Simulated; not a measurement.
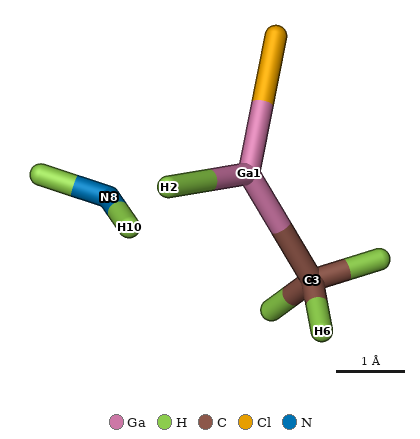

The input geometry (stick view, seen at a tilt; atoms are numbered from 1 in the order of the input). Sticks mark near contacts. Bond lengths as drawn: Cl–Ga 2.24 Å, C–Ga 1.98 Å, C–H 1.11 Å, Ga–H 1.82 Å and H–N 1.06 Å.

Geometry relaxation, with input and output: CH$_{6}$ClGaN (part 1 of 2)

System: CH$_{6}$ClGaN, multiplicity 2.
Method: UKS PBE-D4/def2-SVP.

The input holds or restrains some coordinates. It belongs to a series of runs on one base structure; here: pulled along the bonds that form and break, towards end B. Figures and captions count atoms from 1; the log counts them from 0 in places.

**Input**
```yaml
crystal:
  periodic: [false, false, false]
  atoms:
    - { symbol: Ga, position_ang: [0.0, 0.0, 0.0] }
    - { symbol: H, position_ang: [0.0, 0.0, 1.82] }
    - { symbol: C, position_ang: [1.7147, 0.0, -0.99] }
    - { symbol: H, position_ang: [2.0443, -1.0462, -1.1602] }
    - { symbol: H, position_ang: [1.5782, 0.508, -1.9674] }
    - { symbol: H, position_ang: [2.4842, 0.5381, -0.3982] }
    - { symbol: Cl, position_ang: [-1.9398, 0.0, -1.12] }
    - { symbol: "N", position_ang: [0.0, 0.0, 3.18] }
    - { symbol: H, position_ang: [-0.496, -0.7725, 3.71] }
    - { symbol: H, position_ang: [0.496, 0.7725, 3.71] }
magnetization:
  spin_polarized: true
  initial_magnetization: 1
basis:
  gaussian: { orbitals: def2-SVP }
hamiltonian:
  xc: pbe
  dispersion: d4
relax:
  f_tol: 0.15
  max_steps: 25
  restrain:
    - { distance: [1, 7], at: 1.06, k: 30.0 }
    - { distance: [0, 1], at: 2.77, k: 30.0 }
```

Hardware: 4 threads of Arm Neoverse V2, 24 GiB of memory available, shared host.

Launch command:
```bash
dft run input.yaml --threads 4 --pin off --max-ram 5120MiB --backend cpu --events-out ev --progress --plain --runs-dir out
```

**What the program printed**
```
The last accepted step is kept in [file] (removed where the run ends without a failure and the disk answers)
Engine: dft, aarch64-unknown-linux-gnu
Functional definition: PBE
  parameter kappa = 0.804
  parameter beta = 0.06672455060314922
  exchange = pbe_x(kappa = kappa, mu = beta*pi^2/3)
  correlation = pbe_c(beta = beta)
1228 factors; their error is unknown
mean field evaluation 1: about -67479.4853 eV, gradient 6.0e1 eV
mean field evaluation 2: about -67380.1578 eV, gradient 1.2e2 eV
mean field evaluation 4: about -67494.2968 eV, gradient 1.2e1 eV
mean field evaluation 8: about -67495.3404 eV, gradient 1.8e0 eV
mean field evaluation 16: about -67495.3013 eV, gradient 1.8e-2 eV
mean field evaluation 32: about -67495.2157 eV, gradient 9.7e-1 eV
mean field -67495.30128461 eV, -2480.4065722510 hartree, gradient 1.4e-5 eV, S^2 0.752565; 5 other end points of the search recorded, 0 dependent functions left out
the calculation of the forces begins
reference -67495.30132773 eV, -2480.4065738358 hartree; 34, 33 occupied and 74, 75 virtual orbitals, 1228 factors
relax step   1: F+E_penalty+E_count = -67495.46391870 eV  Δ(F+E_penalty+E_count) = +0.000e0 eV  max|allowed force component| = 3.644e0 eV/Å  E_restraint = 14.88750000 eV  max|allowed force component, restraints' pulls added| = 4.114e1 eV/Å  Δτ_max = 0.0000 Å  (133 SCF iters, accepted)
  distance H 1 - N 7 = 1.3600 Å
  distance Ga 0 - H 1 = 1.8200 Å
these checks for a lower state are left out or cut short: starts, cluster_reference, orbital_swaps, neighbouring_geometries, increment
1228 factors; their error is unknown
mean field -67496.09237330 eV, -2480.4356442241 hartree, gradient 7.1e-5 eV, S^2 0.751933; 0 other end points of the search recorded, 0 dependent functions left out
[... from here on the field's lines of each further geometry are left out, up to the last ...]
relax step   2: F+E_penalty+E_count = -67496.25105738 eV  Δ(F+E_penalty+E_count) = -7.871e-1 eV  max|allowed force component| = 3.472e0 eV/Å  E_restraint = 5.40869561 eV  max|allowed force component, restraints' pulls added| = 2.404e1 eV/Å  Δτ_max = 0.1995 Å  (38 SCF iters, accepted)
relax step   3: F+E_penalty+E_count = -67496.37561253 eV  Δ(F+E_penalty+E_count) = -1.246e-1 eV  max|allowed force component| = 2.747e0 eV/Å  E_restraint = 1.08539800 eV  max|allowed force component, restraints' pulls added| = 5.527e0 eV/Å  Δτ_max = 0.1949 Å  (36 SCF iters, accepted)
relax step   4: F+E_penalty+E_count = -67496.57991036 eV  Δ(F+E_penalty+E_count) = -2.043e-1 eV  max|allowed force component| = 1.854e0 eV/Å  E_restraint = 0.01737671 eV  max|allowed force component, restraints' pulls added| = 1.462e0 eV/Å  Δτ_max = 0.1919 Å  (31 SCF iters, accepted)
relax step   5: F+E_penalty+E_count = -67496.87581714 eV  Δ(F+E_penalty+E_count) = -2.959e-1 eV  max|allowed force component| = 1.818e0 eV/Å  E_restraint = 0.00497697 eV  max|allowed force component, restraints' pulls added| = 2.300e0 eV/Å  Δτ_max = 0.1950 Å  (35 SCF iters, accepted)
relax step   6: F+E_penalty+E_count = -67497.04613998 eV  Δ(F+E_penalty+E_count) = -1.703e-1 eV  max|allowed force component| = 8.367e-1 eV/Å  E_restraint = 0.00042922 eV  max|allowed force component, restraints' pulls added| = 7.591e-1 eV/Å  Δτ_max = 0.1579 Å  (32 SCF iters, accepted)
relax step   7: F+E_penalty+E_count = -67497.06590288 eV  Δ(F+E_penalty+E_count) = -1.976e-2 eV  max|allowed force component| = 1.035e0 eV/Å  E_restraint = 0.00485125 eV  max|allowed force component, restraints' pulls added| = 1.015e0 eV/Å  Δτ_max = 0.1943 Å  (32 SCF iters, accepted)
relax step   8: F+E_penalty+E_count = -67497.11035698 eV  Δ(F+E_penalty+E_count) = -4.445e-2 eV  max|allowed force component| = 4.335e-1 eV/Å  E_restraint = 0.00261827 eV  max|allowed force component, restraints' pulls added| = 2.317e-1 eV/Å  Δτ_max = 0.2000 Å  (31 SCF iters, accepted)
relax step   9: F+E_penalty+E_count = -67497.12092058 eV  Δ(F+E_penalty+E_count) = -1.056e-2 eV  max|allowed force component| = 4.076e-1 eV/Å  E_restraint = 0.00368459 eV  max|allowed force component, restraints' pulls added| = 1.657e-1 eV/Å  Δτ_max = 0.0474 Å  (31 SCF iters, accepted)
relax step  10: F+E_penalty+E_count = -67497.12996202 eV  Δ(F+E_penalty+E_count) = -9.041e-3 eV  max|allowed force component| = 1.033e0 eV/Å  E_restraint = 0.00181452 eV  max|allowed force component, restraints' pulls added| = 1.199e0 eV/Å  Δτ_max = 0.1934 Å  (31 SCF iters, accepted)
relax step  11: F+E_penalty+E_count = -67497.17703858 eV  Δ(F+E_penalty+E_count) = -4.708e-2 eV  max|allowed force component| = 1.346e0 eV/Å  E_restraint = 0.00286809 eV  max|allowed force component, restraints' pulls added| = 1.609e0 eV/Å  Δτ_max = 0.1939 Å  (32 SCF iters, accepted)
relax step  12: F+E_penalty+E_count = -67497.28221375 eV  Δ(F+E_penalty+E_count) = -1.052e-1 eV  max|allowed force component| = 9.824e-1 eV/Å  E_restraint = 0.00014428 eV  max|allowed force component, restraints' pulls added| = 1.043e0 eV/Å  Δτ_max = 0.1938 Å  (36 SCF iters, accepted)
relax step  13: F+E_penalty+E_count = -67497.42437081 eV  Δ(F+E_penalty+E_count) = -1.422e-1 eV  max|allowed force component| = 7.035e-1 eV/Å  E_restraint = 0.00208570 eV  max|allowed force component, restraints' pulls added| = 5.732e-1 eV/Å  Δτ_max = 0.1958 Å  (36 SCF iters, accepted)
relax step  14: F+E_penalty+E_count = -67497.58140844 eV  Δ(F+E_penalty+E_count) = -1.570e-1 eV  max|allowed force component| = 6.142e-1 eV/Å  E_restraint = 0.00258206 eV  max|allowed force component, restraints' pulls added| = 4.195e-1 eV/Å  Δτ_max = 0.1956 Å  (33 SCF iters, accepted)
relax step  15: F+E_penalty+E_count = -67497.72753648 eV  Δ(F+E_penalty+E_count) = -1.461e-1 eV  max|allowed force component| = 6.473e-1 eV/Å  E_restraint = 0.00122629 eV  max|allowed force component, restraints' pulls added| = 4.382e-1 eV/Å  Δτ_max = 0.1949 Å  (31 SCF iters, accepted)
relax step  16: F+E_penalty+E_count = -67497.83324053 eV  Δ(F+E_penalty+E_count) = -1.057e-1 eV  max|allowed force component| = 6.100e-1 eV/Å  E_restraint = 0.00136270 eV  max|allowed force component, restraints' pulls added| = 4.067e-1 eV/Å  Δτ_max = 0.1910 Å  (32 SCF iters, accepted)
relax step  17: F+E_penalty+E_count = -67497.91334657 eV  Δ(F+E_penalty+E_count) = -8.011e-2 eV  max|allowed force component| = 5.625e-1 eV/Å  E_restraint = 0.00190057 eV  max|allowed force component, restraints' pulls added| = 5.262e-1 eV/Å  Δτ_max = 0.1930 Å  (30 SCF iters, accepted)
relax step  18: F+E_penalty+E_count = -67497.96816554 eV  Δ(F+E_penalty+E_count) = -5.482e-2 eV  max|allowed force component| = 5.709e-1 eV/Å  E_restraint = 0.00249152 eV  max|allowed force component, restraints' pulls added| = 5.709e-1 eV/Å  Δτ_max = 0.1956 Å  (30 SCF iters, accepted)
relax step  19: F+E_penalty+E_count = -67497.99682488 eV  Δ(F+E_penalty+E_count) = -2.866e-2 eV  max|allowed force component| = 5.513e-1 eV/Å  E_restraint = 0.00217741 eV  max|allowed force component, restraints' pulls added| = 5.476e-1 eV/Å  Δτ_max = 0.1947 Å  (31 SCF iters, accepted)
relax step  20: F+E_penalty+E_count = -67498.00804338 eV  Δ(F+E_penalty+E_count) = -1.122e-2 eV  max|allowed force component| = 4.914e-1 eV/Å  E_restraint = 0.00331115 eV  max|allowed force component, restraints' pulls added| = 3.189e-1 eV/Å  Δτ_max = 0.0876 Å  (29 SCF iters, accepted)
the calculation of the forces begins
reference -67497.80779789 eV, -2480.4986849153 hartree; 34, 33 occupied and 74, 75 virtual orbitals, 1228 factors
relax step  21: F+E_penalty+E_count = -67498.01222384 eV  Δ(F+E_penalty+E_count) = -4.180e-3 eV  max|allowed force component| = 4.281e-1 eV/Å  E_restraint = 0.00471332 eV  max|allowed force component, restraints' pulls added| = 7.741e-2 eV/Å  Δτ_max = 0.0328 Å  (31 SCF iters, accepted)
  distance H 1 - N 7 = 1.0424 Å
  distance Ga 0 - H 1 = 2.7677 Å
```

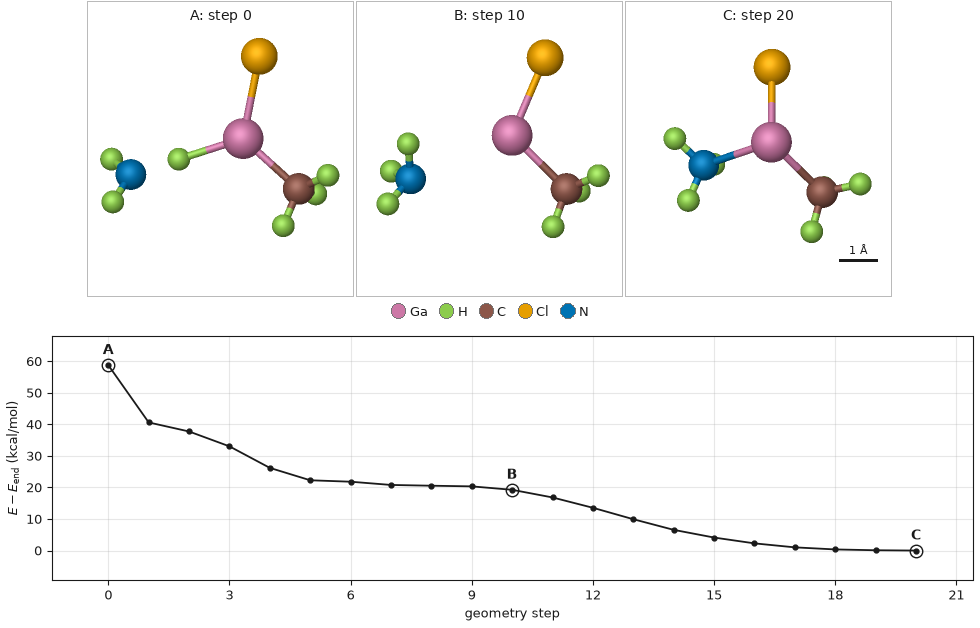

Frames of the restrained relaxation (ball-and-stick view, seen at a tilt) above the curves, on which the letters mark them (the first geometry is step 0 here and step 1 in the log).

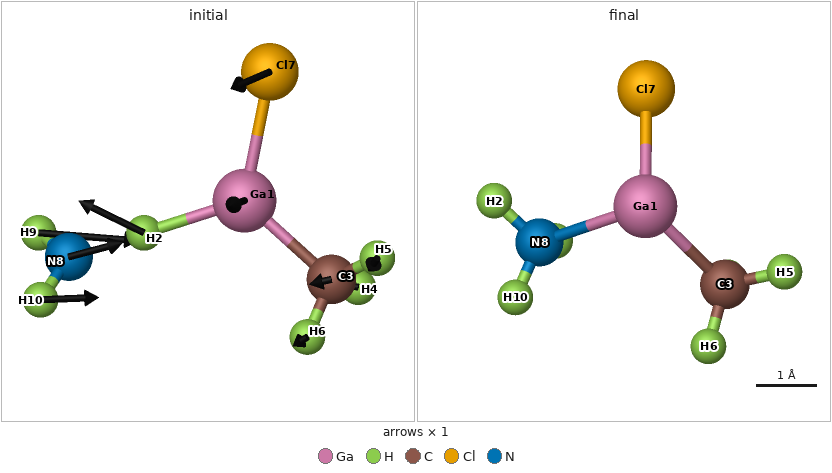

Before (left) and after (right) the restrained relaxation, at one scale (ball-and-stick view, seen at a tilt). The black arrows give the displacements, at true length. The energy falls by 58.8 kcal/mol in 20 geometry steps. The largest force component goes from 3.6 to 0.43 eV/Å. H9 moves most after the best rigid fit: 1.70 Å. Largest moves by element: H 1.70 Å, N 1.00 Å, Cl 0.95 Å, Ga 0.86 Å, C 0.39 Å. Among the contacts that change: Ga1–N8 3.180 → 2.230 Å, Ga1–H2 1.820 → 2.768 Å, H2–N8 1.360 → 1.042 Å, Ga1–C3 1.980 → 2.022 Å. New bonds form: Ga1–N8 (3.18 → 2.23 Å), H2–N8 (1.36 → 1.04 Å). Among the angles that change: H9–N8–H10 120.0° → 107.6°, C3–Ga1–Cl7 120.0° → 113.0°. (Atoms are counted from 1 in the order of the input.)

Run time: the PBE-D4/def2-SVP relaxation behind this (10 atoms in its input) took 35 s on 4 threads of Arm Neoverse V2. The machine was shared, so the time is rough. The program was a development build.
